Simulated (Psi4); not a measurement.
**AlH2Cl (SMILES [H][Al]([H])[Cl]) at BP86/cc-pV(Q+d)Z (density fitting, sweep point 6)**

What is the vertical ionisation energy of AlH2Cl at BP86/cc-pV(Q+d)Z (density fitting, sweep point 6)? 

The results are computed with Psi4 1.11.

### Step 1. Starting point

AlH2Cl: 4 atoms, total charge 0, spin state singlet. SMILES: `[H][Al]([H])[Cl]`. The shape comes from GFN2-xTB, which is rough for such elements, and wasn't checked as a minimum.

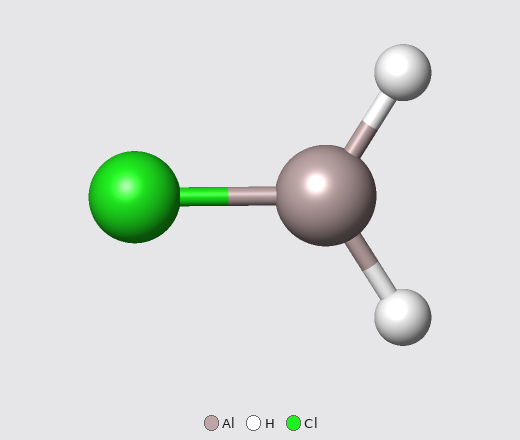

Viewed from a chosen angle; aluminium light grey, hydrogen white, chlorine green.

### Step 2. A single-point energy at BP86/cc-pV(Q+d)Z (density fitting, sweep point 6)

calc.in

```
memory 1600 mb

molecule {
  Al     0.049780     0.082930    -0.002200
  H      1.587020     0.109500     0.013310
  H     -0.651090     1.451440    -0.019500
  Cl    -0.985710    -1.643880     0.008400
  symmetry c1
}

set basis cc-pV(Q+d)Z
set puream true
set scf_type df
set dft_radial_points 99
set dft_spherical_points 590

E = energy("bp86")
```

Started as:

```
psi4 -n 1 calc.in calc.out
```

calc.out:

```text
Psi4 1.11 release

   => Loading Basis Set <=

    Name: CC-PV(Q+D)Z
    Role: ORBITAL
    Keyword: BASIS

         ---------------------------------------------------------
                                   SCF
                              RKS Reference
                        1 Threads,   1525 MiB Core
         ---------------------------------------------------------

  ==> Geometry <==

    Molecular point group: c1
    Full point group: C1

    Geometry (in Angstrom), charge = 0, multiplicity = 1:

       Center              X                  Y                   Z               Mass
    ------------   -----------------  -----------------  -----------------  -----------------
         AL           0.552902476622     0.922029357717    -0.005766588400    26.981538530000
         H            2.090142476622     0.948599357717     0.009743411600     1.007825032230
         H           -0.147967523378     2.290539357717    -0.023066588400     1.007825032230
         CL          -0.482587523378    -0.804780642283     0.004833411600    34.968852682000

  Running in c1 symmetry.

  Rotational constants: A =      4.91164  B =      0.24372  C =      0.23220 [cm^-1]
  Rotational constants: A = 147247.39957  B =   7306.51936  C =   6961.10830 [MHz]
  Nuclear repulsion =   73.011449274731433

  Charge       = 0
  Multiplicity = 1
  Electrons    = 32
  Nalpha       = 16
  Nbeta        = 16

  ==> Algorithm <==

  SCF Algorithm Type is DF.
  DIIS enabled.
  MOM disabled.
  Fractional occupation disabled.
  Guess Type is SAD.
  Energy threshold   = 1.00e-06
  Density threshold  = 1.00e-06
  Integral threshold = 1.00e-12

  ==> Primary Basis <==

  Basis Set: CC-PV(Q+D)Z
    Blend: CC-PV(Q+D)Z
    Number of shells: 56
    Number of basis functions: 188
    Number of Cartesian functions: 230
    Spherical Harmonics?: true
    Max angular momentum: 4

  ==> DFT Potential <==

   => LibXC <=

    Version 7.1.2

   => Composite Functional: BP86 <=

    BP86 GGA Exchange-Correlation Functional

    Deriv               =              1
    GGA                 =           TRUE
    Meta                =          FALSE

    Exchange Hybrid     =          FALSE
    MP2 Hybrid          =          FALSE

   => Exchange Functionals <=

    1.0000     XC_GGA_X_B88

   => Correlation Functionals <=

    1.0000     XC_GGA_C_P86

   => LibXC Density Thresholds  <==

    XC_GGA_C_P86:  1.00E-15
    XC_GGA_X_B88:  1.00E-15

   => Molecular Quadrature <=

    Radial Scheme          =       TREUTLER
    Pruning Scheme         =           NONE
    Nuclear Scheme         =       TREUTLER

    Blocking Scheme        =         OCTREE
    BS radius alpha        =              1
    Pruning alpha          =              1
    Radial Points          =             99
    Spherical Points       =            590
    Total Points           =         224904
    Total Blocks           =           1706
    Max Points             =            256
    Max Functions          =            188
    Weights Tolerance      =       1.00E-15

   => Loading Basis Set <=

    Name: (CC-PV(Q+D)Z AUX)
    Role: JKFIT
    Keyword: DF_BASIS_SCF

  ==> Integral Setup <==

  DFHelper Memory: AOs need 0.113 GiB; user supplied 0.168 GiB.
  SCF_SUBTYPE=INCORE selected. In-core MEM_DF algorithm will be used.
  Using in-core AOs.

  ==> MemDFJK: Density-Fitted J/K Matrices <==

    J tasked:                   Yes
    K tasked:                    No
    wK tasked:                   No
    Memory [MiB]:               172
    Algorithm:                 Core
    Schwarz Cutoff:           1E-12
    Mask sparsity (%):       1.9749
    Fitting Condition:        1E-10

   => Auxiliary Basis Set <=

  Basis Set: (CC-PV(Q+D)Z AUX)
    Blend: CC-PVQZ-JKFIT
    Number of shells: 106
    Number of basis functions: 398
    Number of Cartesian functions: 514
    Spherical Harmonics?: true
    Max angular momentum: 5

  Cached 100.0% of DFT collocation blocks in 0.949 [GiB].

  Minimum eigenvalue in the overlap matrix is 6.7228917646E-05.
  Reciprocal condition number of the overlap matrix is 1.1499178754E-05.
    Using symmetric orthogonalization.

  ==> Pre-Iterations <==

  SCF Guess: Superposition of Atomic Densities via on-the-fly atomic UHF (no occupation information).

   -------------------------
    Irrep   Nso     Nmo
   -------------------------
     A        188     188
   -------------------------
    Total     188     188
   -------------------------

  ==> Iterations <==

                           Total Energy        Delta E     RMS |[F,P]|

   @DF-RKS iter SAD:  -703.69092668109226   -7.03691e+02   0.00000e+00
   @DF-RKS iter   1:  -703.88554355257634   -1.94617e-01   2.24311e-03 DIIS/ADIIS
   @DF-RKS iter   2:  -703.90846871099563   -2.29252e-02   2.09803e-03 DIIS/ADIIS
   @DF-RKS iter   3:  -703.97792537747932   -6.94567e-02   3.01171e-04 DIIS/ADIIS
   @DF-RKS iter   4:  -703.97959921403481   -1.67384e-03   4.85031e-05 DIIS
   @DF-RKS iter   5:  -703.97962779554814   -2.85815e-05   2.39376e-05 DIIS
   @DF-RKS iter   6:  -703.97963896668784   -1.11711e-05   4.30775e-06 DIIS
   @DF-RKS iter   7:  -703.97963946382197   -4.97134e-07   5.28050e-07 DIIS
  Energy and wave function converged.

  ==> Post-Iterations <==

   Electrons on quadrature grid:
      Ntotal   =   31.9999999198 ; deviation = -8.024e-08

    Orbital Energies [Eh]
    ---------------------

    Doubly Occupied:

       1A   -100.755761     2A    -55.442953     3A     -9.191536
       4A     -7.011547     5A     -7.009298     6A     -7.007886
       7A     -3.960079     8A     -2.568357     9A     -2.560932
      10A     -2.558143    11A     -0.757829    12A     -0.405603
      13A     -0.327743    14A     -0.318655    15A     -0.315964
      16A     -0.268377

    Virtual:

      17A     -0.085896    18A     -0.027186    19A      0.021035
      20A      0.042335    21A      0.048082    22A      0.062934
      23A      0.072027    24A      0.076645    25A      0.089865
      26A      0.118440    27A      0.122058    28A      0.165975
      29A      0.186597    30A      0.225027    31A      0.249300
      32A      0.254926    33A      0.262059    34A      0.263442
      35A      0.320784    36A      0.324591    37A      0.344808
      38A      0.367578    39A      0.384212    40A      0.386597
      41A      0.410291    42A      0.442465    43A      0.459780
      44A      0.470789    45A      0.487322    46A      0.491592
      47A      0.519902    48A      0.554830    49A      0.557527
      50A      0.593182    51A      0.594314    52A      0.678710
      53A      0.694716    54A      0.707528    55A      0.768412
      56A      0.775643    57A      0.807245    58A      0.818209
      59A      0.833310    60A      0.989668    61A      0.991677
      62A      1.061230    63A      1.086341    64A      1.088905
      65A      1.105367    66A      1.120735    67A      1.162548
      68A      1.186905    69A      1.231162    70A      1.246406
      71A      1.261342    72A      1.267316    73A      1.267845
      74A      1.281775    75A      1.298381    76A      1.394148
      77A      1.407200    78A      1.418605    79A      1.420509
      80A      1.441526    81A      1.450156    82A      1.483226
      83A      1.495278    84A      1.517076    85A      1.580503
      86A      1.580949    87A      1.646008    88A      1.666312
      89A      1.668241    90A      1.725313    91A      1.768614
      92A      1.776223    93A      1.800504    94A      1.837816
      95A      1.918379    96A      1.978875    97A      1.987099
      98A      2.145849    99A      2.175255   100A      2.235647
     101A      2.266771   102A      2.314631   103A      2.404687
     104A      2.409532   105A      2.465831   106A      2.474478
     107A      2.488141   108A      2.671446   109A      2.687146
     110A      2.794558   111A      2.814390   112A      2.828518
     113A      2.900643   114A      2.909873   115A      3.115016
     116A      3.117380   117A      3.155364   118A      3.206356
     119A      3.300006   120A      3.302759   121A      3.386288
     122A      3.436712   123A      3.486796   124A      3.488002
     125A      3.538946   126A      3.543045   127A      3.647630
     128A      3.648586   129A      3.708841   130A      3.795373
     131A      3.806485   132A      3.827855   133A      3.866407
     134A      4.037747   135A      4.083368   136A      4.107575
     137A      4.193453   138A      4.259348   139A      4.285506
     140A      4.315815   141A      4.526460   142A      4.625916
     143A      4.773840   144A      5.572638   145A      5.633966
     146A      5.745120   147A      5.777903   148A      5.781970
     149A      5.786317   150A      5.902391   151A      6.001964
     152A      6.046628   153A      6.073510   154A      6.098822
     155A      6.100772   156A      6.184338   157A      6.186442
     158A      6.201740   159A      6.309791   160A      6.341065
     161A      7.419877   162A      7.447433   163A      7.517752
     164A      7.580514   165A      7.678492   166A      7.809862
     167A      7.850758   168A      7.933738   169A      7.970156
     170A      8.008650   171A      8.064902   172A      8.101109
     173A      8.283283   174A      8.491336   175A      8.565441
     176A      8.634366   177A      8.803225   178A      8.893591
     179A      8.909443   180A      9.688586   181A     10.469401
     182A     10.485855   183A     10.605556   184A     10.655622
     185A     10.800936   186A     12.439113   187A     12.746433
     188A     22.866760

    Final Occupation by Irrep:
              A
    DOCC [    16 ]
    NA   [    16 ]
    NB   [    16 ]

  @DF-RKS Final Energy:  -703.97963946382197

   => Energetics <=

    Nuclear Repulsion Energy =             73.0114492747314330
    One-Electron Energy =               -1119.1702688119646609
    Two-Electron Energy =                 389.9095513907382156
    DFT Exchange-Correlation Energy =     -47.7303713173269344
    Empirical Dispersion Energy =           0.0000000000000000
    VV10 Nonlocal Energy =                  0.0000000000000000
    Total Energy =                       -703.9796394638219681

Computation Completed

Properties will be evaluated at   0.000000,   0.000000,   0.000000 [a0]

Properties computed using the SCF density matrix

 Multipole Moments:

 ------------------------------------------------------------------------------------
     Multipole            Electronic (a.u.)      Nuclear  (a.u.)        Total (a.u.)
 ------------------------------------------------------------------------------------

 L = 1.  Multiply by 2.5417464519 to convert [e a0] to [Debye]
 Dipole X            :         -1.6488382            1.7497338            0.1008956
 Dipole Y            :         -2.7501549            2.9182085            0.1680536
 Dipole Z            :          0.0068085           -0.0115667           -0.0047582
 Magnitude           :                                                    0.1960729

 ------------------------------------------------------------------------------------

	total time  =         10 seconds =       0.17 minutes

    Psi4 run time: 0:00:09.48
```

Wall time 11 s (1 thread of Intel Xeon Platinum 8559C (Emerald Rapids), shared host); peak memory 1.4 GiB.

(Continued in part 2 of 2.)
